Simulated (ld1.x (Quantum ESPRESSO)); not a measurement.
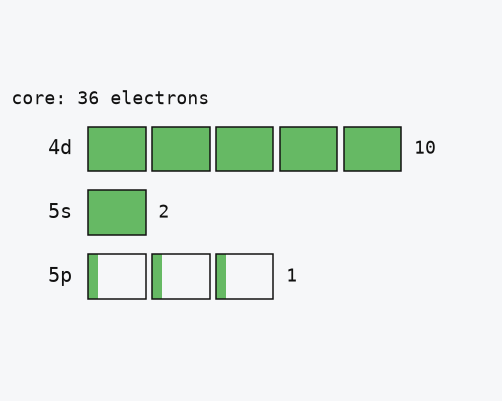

Figure 1. The valence shells of the reference configuration: a box for each of the 2l + 1 orbitals, shaded by the share of the shell that is filled, with the electron count at the right.

Pseudopotential generation for Sn (part 1 of 2)

- system: tin (Sn, Z = 50), core [Kr], reference valence 4d10 5s2 5p1 (an ion of charge +1), valence charge 14.
- method: ultrasoft potential, PBEsol, scalar-relativistic, made with ld1.x (Quantum ESPRESSO) 7.5

Output:
```
     Program LD1 v.7.5
     --------------------------- All-electron run ----------------------------

     Sn
     scalar relativistic calculation

     atomic number is 50.00
     dft =PBESOL   lsd =0 sic =0 latt =0  beta=0.20 tr2=1.0E-14
     Exchange-correlation= PBESOL
                           (   1   4  10   8   0   0   0)
     mesh =1243 r(mesh) = 100.78374 a.u. xmin = -7.00 dx = 0.01250
     1 Ry =  13.60569312 eV, c = 137.03599908

     n l     nl                  e(Ry)          e(Ha)          e(eV)
     1 0     1S 1( 2.00)     -2131.9808     -1065.9904    -29007.0759
     2 0     2S 1( 2.00)      -322.3722      -161.1861     -4386.0967
     2 1     2P 1( 6.00)      -289.5036      -144.7518     -3938.8971
     3 0     3S 1( 2.00)       -62.6668       -31.3334      -852.6246
     3 1     3P 1( 6.00)       -51.9276       -25.9638      -706.5106
     4 0     4S 1( 2.00)       -10.4191        -5.2096      -141.7596
     4 1     4P 1( 6.00)        -7.1719        -3.5860       -97.5793
     3 2     3D 1(10.00)       -35.3835       -17.6918      -481.4171
     4 2     4D 1(10.00)        -2.4831        -1.2415       -33.7837
     5 0     5S 1( 2.00)        -1.3145        -0.6572       -17.8841
     5 1     5P 1( 1.00)        -0.7558        -0.3779       -10.2836

     final scf error:  3.9E-15 reached in  24 iterations

     Etot =  -12348.401615 Ry,   -6174.200807 Ha, -168008.562931 eV

     Ekin =   12891.967335 Ry,    6445.983668 Ha,  175404.151318 eV
     Encl =  -29838.483491 Ry,  -14919.241746 Ha, -405973.249636 eV
     Eh   =    4921.681945 Ry,    2460.840972 Ha,   66962.894187 eV
     Exc  =    -323.567404 Ry,    -161.783702 Ha,   -4402.358800 eV

     normalization and overlap integrals

     s(1S/1S) =  1.000000  <r> =   0.0291  <r2> =    0.0011  r(max) =   0.0188
     s(2S/2S) =  1.000000  <r> =   0.1256  <r2> =    0.0186  r(max) =   0.1068
     s(2P/2P) =  1.000000  <r> =   0.1096  <r2> =    0.0147  r(max) =   0.0853
     s(3S/3S) =  1.000000  <r> =   0.3396  <r2> =    0.1318  r(max) =   0.3090
     s(3P/3P) =  1.000000  <r> =   0.3379  <r2> =    0.1325  r(max) =   0.3013
     s(4S/4S) =  1.000000  <r> =   0.8185  <r2> =    0.7584  r(max) =   0.7412
     s(4P/4P) =  1.000000  <r> =   0.8859  <r2> =    0.8972  r(max) =   0.7890
     s(3D/3D) =  1.000000  <r> =   0.3147  <r2> =    0.1176  r(max) =   0.2498
     s(4D/4D) =  1.000000  <r> =   1.0972  <r2> =    1.4312  r(max) =   0.8829
     s(5S/5S) =  1.000000  <r> =   2.3010  <r2> =    5.9997  r(max) =   1.9897
     s(5P/5P) =  1.000000  <r> =   2.8858  <r2> =    9.5267  r(max) =   2.4302

     ------------------------ End of All-electron run ------------------------

     --------------------- Generating US pseudopotential ---------------------

      Generating local potential from pseudized AE potential:
      Matching radius rcloc =   0.9500
      Enforcing V''(0)=0 (lloc=-2)

      Local pseudo, rcloc= 0.940 Estimated cut-off energy=    35.47 Ry

      Computing core charge for nlcc:

       r > 0.65 : true rho core
      Core charge pseudized with two Bessel functions
      Integrated core pseudo-charge :  14.21
      Wfc-us  5S rcutus= 2.040  Estimated cut-off energy=    10.80 Ry
      Wfc-us  5S rcutus= 2.040  Estimated cut-off energy=    14.96 Ry
      Wfc-us  5P rcutus= 2.823  Estimated cut-off energy=     9.70 Ry
      Wfc-us  5P rcutus= 2.823  Estimated cut-off energy=     9.17 Ry
      Wfc-us  4D rcutus= 0.894  Estimated cut-off energy=   138.79 Ry
      Wfc-us  4D rcutus= 0.894  Estimated cut-off energy=   140.79 Ry

     Q pseudized with Bessel functions
     Expected ecutrho=     604.9446 due to l1=  2   l2=  2

     ------------------- End of pseudopotential generation -------------------

     --------------------------- All-electron run ----------------------------

     Sn
     scalar relativistic calculation

     atomic number is 50.00
     dft =PBESOL   lsd =0 sic =0 latt =0  beta=0.20 tr2=1.0E-14
     Exchange-correlation= PBESOL
                           (   1   4  10   8   0   0   0)
     mesh =1243 r(mesh) = 100.78374 a.u. xmin = -7.00 dx = 0.01250
     1 Ry =  13.60569312 eV, c = 137.03599908

     n l     nl                  e(Ry)          e(Ha)          e(eV)
     1 0     1S 1( 2.00)     -2131.9808     -1065.9904    -29007.0759
     2 0     2S 1( 2.00)      -322.3722      -161.1861     -4386.0967
     2 1     2P 1( 6.00)      -289.5036      -144.7518     -3938.8971
     3 0     3S 1( 2.00)       -62.6668       -31.3334      -852.6246
     3 1     3P 1( 6.00)       -51.9276       -25.9638      -706.5106
     4 0     4S 1( 2.00)       -10.4191        -5.2096      -141.7596
     4 1     4P 1( 6.00)        -7.1719        -3.5860       -97.5793
     3 2     3D 1(10.00)       -35.3835       -17.6918      -481.4171
     4 2     4D 1(10.00)        -2.4831        -1.2415       -33.7837
     5 0     5S 1( 2.00)        -1.3145        -0.6572       -17.8841
     5 1     5P 1( 1.00)        -0.7558        -0.3779       -10.2836

     final scf error:  3.9E-15 reached in  24 iterations

     Etot =  -12348.401615 Ry,   -6174.200807 Ha, -168008.562931 eV

     Ekin =   12891.967335 Ry,    6445.983668 Ha,  175404.151318 eV
     Encl =  -29838.483491 Ry,  -14919.241746 Ha, -405973.249636 eV
     Eh   =    4921.681945 Ry,    2460.840972 Ha,   66962.894187 eV
     Exc  =    -323.567404 Ry,    -161.783702 Ha,   -4402.358800 eV

     normalization and overlap integrals

     s(1S/1S) =  1.000000  <r> =   0.0291  <r2> =    0.0011  r(max) =   0.0188
     s(2S/2S) =  1.000000  <r> =   0.1256  <r2> =    0.0186  r(max) =   0.1068
     s(2P/2P) =  1.000000  <r> =   0.1096  <r2> =    0.0147  r(max) =   0.0853
     s(3S/3S) =  1.000000  <r> =   0.3396  <r2> =    0.1318  r(max) =   0.3090
     s(3P/3P) =  1.000000  <r> =   0.3379  <r2> =    0.1325  r(max) =   0.3013
     s(4S/4S) =  1.000000  <r> =   0.8185  <r2> =    0.7584  r(max) =   0.7412
     s(4P/4P) =  1.000000  <r> =   0.8859  <r2> =    0.8972  r(max) =   0.7890
     s(3D/3D) =  1.000000  <r> =   0.3147  <r2> =    0.1176  r(max) =   0.2498
     s(4D/4D) =  1.000000  <r> =   1.0972  <r2> =    1.4312  r(max) =   0.8829
     s(5S/5S) =  1.000000  <r> =   2.3010  <r2> =    5.9997  r(max) =   1.9897
     s(5P/5P) =  1.000000  <r> =   2.8858  <r2> =    9.5267  r(max) =   2.4302

     ------------------------ End of All-electron run ------------------------

     Computing logarithmic derivative in   3.06255
     Computing logarithmic derivative in   3.06255
     Computing the partial wave expansion
     R is outside the sphere for l=    0 j= 0.00
     R is outside the sphere for l=    0 j= 0.00
     R is outside the sphere for l=    1 j= 0.00
     R is outside the sphere for l=    1 j= 0.00
     R is outside the sphere for l=    2 j= 0.00
     R is outside the sphere for l=    2 j= 0.00

     ---------------------- Testing the pseudopotential ----------------------

     Sn
     scalar relativistic calculation

     atomic number is 50.00   valence charge is 14.00
     dft =PBESOL   lsd =0 sic =0 latt =0  beta=0.20 tr2=1.0E-14
     mesh =1243 r(mesh) = 100.78374 xmin = -7.00 dx = 0.01250

     n l     nl             e AE (Ry)        e PS (Ry)    De AE-PS (Ry)
     3 2     4D   1(10.00)       -2.48306       -2.48305       -0.00000
     1 0     5S   1( 2.00)       -1.31446       -1.31446        0.00000
     2 1     5P   1( 1.00)       -0.75583       -0.75583        0.00000

     eps = 2.6E-15  iter =  4

     Etot =  -12348.401615 Ry,   -6174.200807 Ha, -168008.562931 eV
     Etotps =  -173.246731 Ry,     -86.623365 Ha,   -2357.141853 eV

     Ekin =     107.933141 Ry,      53.966571 Ha,    1468.505199 eV
     Encl =    -338.070592 Ry,    -169.035296 Ha,   -4599.684730 eV
     Ehrt =     113.106484 Ry,      56.553242 Ha,    1538.892112 eV
     Ecxc =     -58.478282 Ry,     -29.239141 Ha,    -795.637557 eV
     (Ecc =     -34.533095 Ry,     -17.266548 Ha,    -469.846697 eV)
     Epseu=       2.262518 Ry,       1.131259 Ha,      30.783122 eV

     ---------------------- End of pseudopotential test ----------------------
```

Output of the test run (extracts):
```
     ---------------------- Testing the pseudopotential ----------------------

     Sn
     scalar relativistic calculation

     atomic number is 50.00   valence charge is 14.00
     dft =PBESOL   lsd =0 sic =0 latt =0  beta=0.20 tr2=1.0E-14
     mesh =1243 r(mesh) = 100.78374 xmin = -7.00 dx = 0.01250

     n l     nl             e AE (Ry)        e PS (Ry)    De AE-PS (Ry)
     3 2     4D   1(10.00)       -2.48306       -2.48305       -0.00000
     1 0     5S   1( 2.00)       -1.31446       -1.31446        0.00000
     2 1     5P   1( 1.00)       -0.75583       -0.75583        0.00000

     eps = 2.6E-15  iter =  4

     Etot =  -12348.401615 Ry,   -6174.200807 Ha, -168008.562931 eV
     Etotps =  -173.246731 Ry,     -86.623365 Ha,   -2357.141853 eV

     Ekin =     107.933141 Ry,      53.966571 Ha,    1468.505199 eV
     Encl =    -338.070592 Ry,    -169.035296 Ha,   -4599.684730 eV
     Ehrt =     113.106484 Ry,      56.553242 Ha,    1538.892112 eV
     Ecxc =     -58.478282 Ry,     -29.239141 Ha,    -795.637557 eV
     (Ecc =     -34.533095 Ry,     -17.266548 Ha,    -469.846697 eV)
     Epseu=       2.262518 Ry,       1.131259 Ha,      30.783122 eV

     ---------------------- End of pseudopotential test ----------------------

     ---------------------- Testing the pseudopotential ----------------------

     Sn
     scalar relativistic calculation

     atomic number is 50.00   valence charge is 14.00
     dft =PBESOL   lsd =0 sic =0 latt =0  beta=0.20 tr2=1.0E-14
     mesh =1243 r(mesh) = 100.78374 xmin = -7.00 dx = 0.01250

     n l     nl             e AE (Ry)        e PS (Ry)    De AE-PS (Ry)
     3 2     4D   1(10.00)       -1.89569       -1.89784        0.00215
     1 0     5S   1( 2.00)       -0.77871       -0.77894        0.00023
     2 1     5P   1( 2.00)       -0.27257       -0.27254       -0.00003

     eps = 1.1E-15  iter =  8

     Etot =  -12348.908598 Ry,   -6174.454299 Ha, -168015.460794 eV
     Etotps =  -173.753777 Ry,     -86.876888 Ha,   -2364.040567 eV
     dEtot_ae =      -0.506984 Ry
     dEtot_ps =      -0.507046 Ry,   Delta E=       0.000062 Ry

     Ekin =     108.179441 Ry,      54.089721 Ha,    1471.856280 eV
     Encl =    -346.190281 Ry,    -173.095141 Ha,   -4710.158728 eV
     Ehrt =     120.879672 Ry,      60.439836 Ha,    1644.651723 eV
     Ecxc =     -58.873336 Ry,     -29.436668 Ha,    -801.012545 eV
     (Ecc =     -34.533095 Ry,     -17.266548 Ha,    -469.846697 eV)
     Epseu=       2.250727 Ry,       1.125364 Ha,      30.622704 eV

     ---------------------- End of pseudopotential test ----------------------

     ---------------------- Testing the pseudopotential ----------------------

     Sn
     scalar relativistic calculation

     atomic number is 50.00   valence charge is 14.00
     dft =PBESOL   lsd =0 sic =0 latt =0  beta=0.20 tr2=1.0E-14
     mesh =1243 r(mesh) = 100.78374 xmin = -7.00 dx = 0.01250

     n l     nl             e AE (Ry)        e PS (Ry)    De AE-PS (Ry)
     3 2     4D   1(10.00)       -3.17543       -3.17028       -0.00515  !
     1 0     5S   1( 2.00)       -1.92269       -1.92263       -0.00006
     2 1     5P   1( 0.00)       -1.30750       -1.30847        0.00097

     eps = 7.9E-15  iter = 11

     Etot =  -12347.374720 Ry,   -6173.687360 Ha, -167994.591314 eV
     Etotps =  -172.219233 Ry,     -86.109617 Ha,   -2343.162035 eV
     dEtot_ae =       1.026895 Ry
     dEtot_ps =       1.027498 Ry,   Delta E=      -0.000603 Ry

     Ekin =     107.528629 Ry,      53.764314 Ha,    1463.001528 eV
     Encl =    -328.604994 Ry,    -164.302497 Ha,   -4470.898706 eV
     Ehrt =     104.591358 Ry,      52.295679 Ha,    1423.037923 eV
     Ecxc =     -58.034027 Ry,     -29.017013 Ha,    -789.593155 eV
     (Ecc =     -34.533095 Ry,     -17.266548 Ha,    -469.846697 eV)
     Epseu=       2.299800 Ry,       1.149900 Ha,      31.290375 eV

     ---------------------- End of pseudopotential test ----------------------

     ---------------------- Testing the pseudopotential ----------------------

     Sn
     scalar relativistic calculation

     atomic number is 50.00   valence charge is 14.00
     dft =PBESOL   lsd =0 sic =0 latt =0  beta=0.20 tr2=1.0E-14
     mesh =1243 r(mesh) = 100.78374 xmin = -7.00 dx = 0.01250

     n l     nl             e AE (Ry)        e PS (Ry)    De AE-PS (Ry)
     3 2     4D   1(10.00)       -4.04674       -4.04592       -0.00083
     1 0     5S   1( 1.00)       -2.64305       -2.64409        0.00105
     2 1     5P   1( 0.00)       -1.96311       -1.96398        0.00088

     eps = 2.7E-15  iter = 12

     Etot =  -12345.095215 Ry,   -6172.547608 Ha, -167963.577076 eV
     Etotps =  -169.938903 Ry,     -84.969451 Ha,   -2312.136563 eV
     dEtot_ae =       3.306399 Ry
     dEtot_ps =       3.307828 Ry,   Delta E=      -0.001428 Ry

     Ekin =     108.454267 Ry,      54.227134 Ha,    1475.595476 eV
     Encl =    -315.984991 Ry,    -157.992496 Ha,   -4299.194822 eV
     Ehrt =      94.561369 Ry,      47.280685 Ha,    1286.572971 eV
     Ecxc =     -57.377073 Ry,     -28.688537 Ha,    -780.654854 eV
     (Ecc =     -34.533095 Ry,     -17.266548 Ha,    -469.846697 eV)
     Epseu=       0.407525 Ry,       0.203763 Ha,       5.544666 eV

     ---------------------- End of pseudopotential test ----------------------

     ---------------------- Testing the pseudopotential ----------------------

     Sn
     scalar relativistic calculation

     atomic number is 50.00   valence charge is 14.00
     dft =PBESOL   lsd =0 sic =0 latt =0  beta=0.20 tr2=1.0E-14
     mesh =1243 r(mesh) = 100.78374 xmin = -7.00 dx = 0.01250

     n l     nl             e AE (Ry)        e PS (Ry)    De AE-PS (Ry)
     3 2     4D   1(10.00)       -1.74727       -1.74966        0.00239
     1 0     5S   1( 2.00)       -0.63908       -0.63936        0.00029
     2 1     5P   1( 2.30)       -0.14707       -0.14708        0.00002

     eps = 3.0E-15  iter = 10

     Etot =  -12348.971244 Ry,   -6174.485622 Ha, -168016.313129 eV
     Etotps =  -173.816436 Ry,     -86.908218 Ha,   -2364.893087 eV
     dEtot_ae =      -0.569629 Ry
     dEtot_ps =      -0.569705 Ry,   Delta E=       0.000076 Ry

     Ekin =     108.223960 Ry,      54.111980 Ha,    1472.461989 eV
     Encl =    -348.254166 Ry,    -174.127083 Ha,   -4738.239309 eV
     Ehrt =     122.942490 Ry,      61.471245 Ha,    1672.717792 eV
     Ecxc =     -58.972369 Ry,     -29.486184 Ha,    -802.359955 eV
     (Ecc =     -34.533095 Ry,     -17.266548 Ha,    -469.846697 eV)
     Epseu=       2.243649 Ry,       1.121824 Ha,      30.526396 eV

     ---------------------- End of pseudopotential test ----------------------
```

(Continued in part 2.) Outcome of the run: generated, with a ghost state.

Run time: the run behind this needed 1.7 s on one thread (processor not recorded).
